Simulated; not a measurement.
# Work function of V₂N(OH)₂ MXene bilayer

V₂N(OH)₂ MXene bilayer between vacuum on both sides (PBE-D3(BJ), 18 × 18 k-points in the plane). The curve is the electrostatic potential energy of an electron, averaged over planes parallel to the surface; zero is the Fermi level.

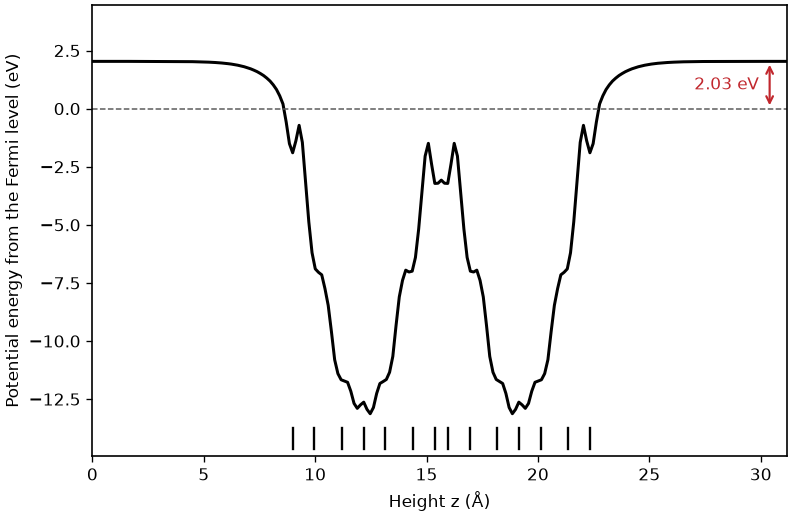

Away from the layers the potential is flat, and its height above the Fermi level is the work function: 2.03 eV on both faces. The ticks at the foot mark the 14 atomic layers, 13.3 Å from the first to the last. Near the atoms the curve depends on how their cores are smoothed; only its flat parts count here. The sheet is a model: the run doesn't tell whether it can be made.

Values given without a source come from calculations.

Run time: 96 s on 4 threads of Intel Xeon Platinum 8375C at 2.90GHz (Ice Lake), shared host (SCF, bands and DOS, PBE-D3(BJ), spin-polarised, V2H2NO2, 14 atoms, k-mesh 18×18×1, cutoff 420 eV).
